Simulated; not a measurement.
# Ta3Rh: a trial structure relaxed, part 3 of 3

Aim: relax Ta3Rh from this start, TiAl3 (D0_22) type (I4/mmm, No. 139), and see where it ends.

DFT PBE, scalar-relativistic, plane waves, PAW. Earlier steps stand in the parts before.

## (4) Full relaxation

input.yaml

```yaml
crystal:
  lattice:
    - [-1.9618908245, 1.9618908245, 4.5128051602]
    - [1.9618908245, -1.9618908245, 4.5128051602]
    - [1.9618908245, 1.9618908245, -4.5128051602]
  atoms:
    - { symbol: Ta, position: [0.5, 0.5, 0.0] }
    - { symbol: Ta, position: [0.25, 0.75, 0.5] }
    - { symbol: Ta, position: [0.75, 0.25, 0.5] }
    - { symbol: Rh, position: [0.0, 0.0, 0.0] }
basis:
  ecutwfc: 420
kpoints:
  mp_grid: { grid: [16, 16, 16] }
hamiltonian:
  xc: pbe
scf:
  occupations: { method: gaussian, width: 0.1 }
output:
  forces: true
  stress: true
  eigenvalues: true
  write_density: true
  write_potential: true
  elf: true
  volumetric_format: npy
relax:
  adjacent_minimum: "off"
  f_tol: 0.01
  max_steps: 80
  cell: { stress_tol: 0.05 }
```

Command:

```bash
$ dft run input.yaml --threads 1 --pin off --max-ram 2560MiB --backend cpu --events-out ev --progress --plain --runs-dir out
```

The program printed, cut to the lines that bear on the results:

```text
Warning: RAYON_NUM_THREADS=1 ignored (pool sized by the plan → 1); use --threads N
[...]
Pseudopotentials: kind: paw
Pseudopotential: Ta, paw, valence charge 13, recommended cutoff 420 eV (normal), Ta.paw
Pseudopotential: Rh, paw, valence charge 17, recommended cutoff 420 eV (normal), Rh.paw
Functional definition: PBE
[...]
Crystal: 4 atoms, lattice volume = 69.479 Å³
[...]
  cell:  # Å, volume = 69.4794 Å³
    - [-1.9618908245, 1.9618908245, 4.5128051602]
    - [1.9618908245, -1.9618908245, 4.5128051602]
    - [1.9618908245, 1.9618908245, -4.5128051602]
  atoms:
    - { symbol: Ta, position: [0.49999999999999994, 0.49999999999999994, 0.0] }
    - { symbol: Ta, position: [0.25, 0.7499999999999999, 0.49999999999999994] }
    - { symbol: Ta, position: [0.7499999999999999, 0.25, 0.49999999999999994] }
    - { symbol: Rh, position: [0.0, 0.0, 0.0] }
```

Wall time 2.9 min (1 thread of Arm Neoverse N1, shared host); peak memory 0.83 GiB.

The steps of the relaxation:

| step | E - E(step 1) (eV/cell) | largest force component (eV/Å) | pressure (GPa) | volume (Å³) |
| --- | --- | --- | --- | --- |
| 1 | 0.0000 | 0.0000 | -0.01 | 69.48 |
| 2 | 0.0000 | 0.0000 | -0.01 | 69.48 |

Step 1 is the start. Step 2 repeats the geometry before it on a plane-wave basis chosen anew for that cell, so its energy need not be comparable with the rows above.

Lengths and angles in the start's conventional setting:

|  | before | after | change |
| --- | --- | --- | --- |
| a (Å) | 3.924 | 3.924 | 0.0 % |
| b (Å) | 3.924 | 3.924 | 0.0 % |
| c (Å) | 9.026 | 9.026 | 0.0 % |
| volume (Å³/atom) | 17.37 | 17.37 | 0.0 % |
| shortest distance (Å) | 2.775 | 2.775 | 0.0 % |
| space group (0.01 Å) | I4/mmm | I4/mmm | same |

Forces and stress were held to the start's 16 operations: a distortion of lower symmetry was not tested.

Axes a, b and c in the maps are those of this run's conventional cell (a, b, c = 3.924, 3.924, 9.026 Å).

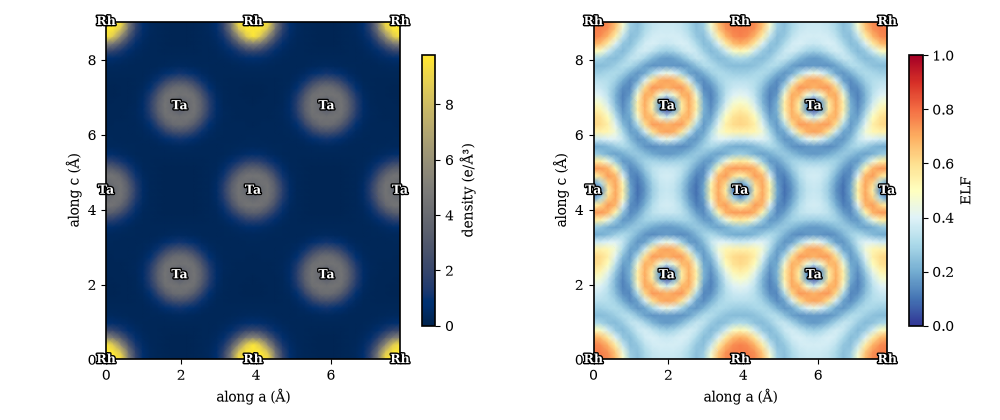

Density (left) and ELF (right) in a lattice plane of the grid's cell (edges 3.92 and 9.03 Å, at 0.000 of the third edge), which holds Ta and Rh. Only atoms in the plane are labelled; the density scale stops at 9.78 e/Å³. Both are smooth fields of the valence electrons: close to the nuclei they are not physical.

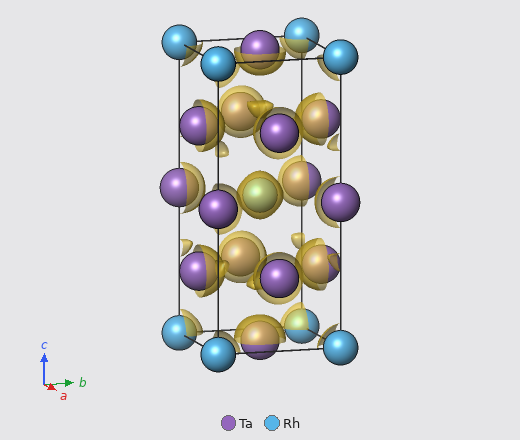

Surface of ELF = 0.56, drawn in one cell.

Outside the cores ELF peaks at 0.62 between the atoms, 1.8 Å from Ta.

## (5) Results

What follows sums up all 3 parts. Changes of volume or cell count from the first structure of part 1.

Formation energies count from the elements, computed with the same settings in runs not shown here.

```
                          quantity                                                                      value
               cell (conventional)  a = 3.924 Å, b = 3.924 Å, c = 9.026 Å, α = 90.00°, β = 90.00°, γ = 90.00°
                       space group                                                           I4/mmm (No. 139)
                            volume                                                              17.37 Å³/atom
                   gap on the mesh                                                               none (metal)
formation energy from the elements                                                             -0.111 eV/atom
```

The space group stayed I4/mmm, and from the first guess the volume went from 15.78 to 17.37 Å³/atom. With -0.11 eV/atom it lies under the elements, which doesn't yet make it stable against other compounds of them. Spin-orbit coupling is left out for Ta.
